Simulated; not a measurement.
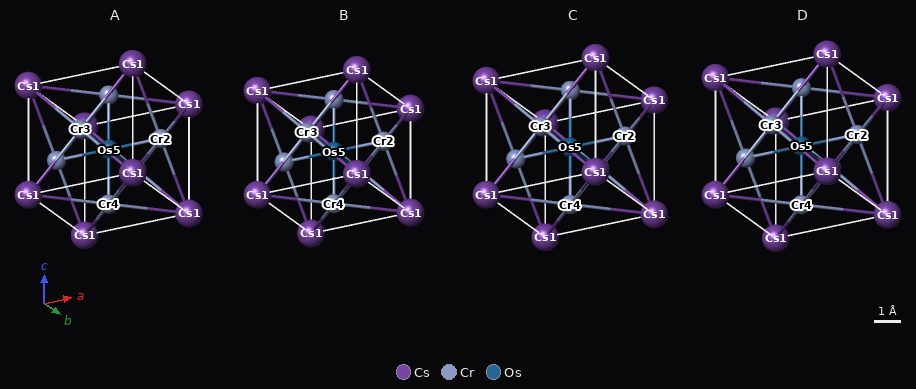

4 geometries from one relaxation of solid CsCr$_{3}$Os (built on the cubic perovskite type) (coarse preliminary run), in shuffled order. Style: ball-and-stick. Shown: the cell of the calculation, from a free direction.

Case: cubic perovskite type (Pm-3m, No. 221).

Theory: DFT r2SCAN, scalar-relativistic, plane waves, PAW. Settings: plane-wave cutoff 500 eV; k-point mesh 4 × 4 × 4; occupations gaussian; smearing width 0.1 eV; collinear spin; cell and atoms relaxed; force threshold 0.04 eV/Å; at most 70 steps.

Q: Put them in the order of the run, from the start to the converged end.

A: B, A, C, D. They are steps 0, 1, 2, 5, at +616 meV per atom, +201 meV per atom, +26.8 meV per atom relative to the last. No atom moves by more than 0.005 Å relative to the cell. The drawn cell changes as follows: a = b = c 4.466 → 5.021 Å (+12.4 %); the volume changes by +42.2 %. Among the contacts that change: Cs1–Cr2 3.158 → 3.550 Å, Cr2–Os5 2.233 → 2.511 Å. The space group stays Pm-3m (No. 221). After 4 accepted moves (5 points after the start) the energy has fallen by 616 meV per atom. All forces vanish by symmetry, so only the cell relaxes. Pressure: 33.95 GPa at the start and −0.01 GPa at the end. The SCF was repeated once at an unchanged geometry on a basis and grid sized afresh for the cell, which shifted the energy by 3.5 meV per atom at most. Cost: 2.6 min on 1 thread of Arm Neoverse V1, with other jobs on the host, peak memory 0.78 GiB.
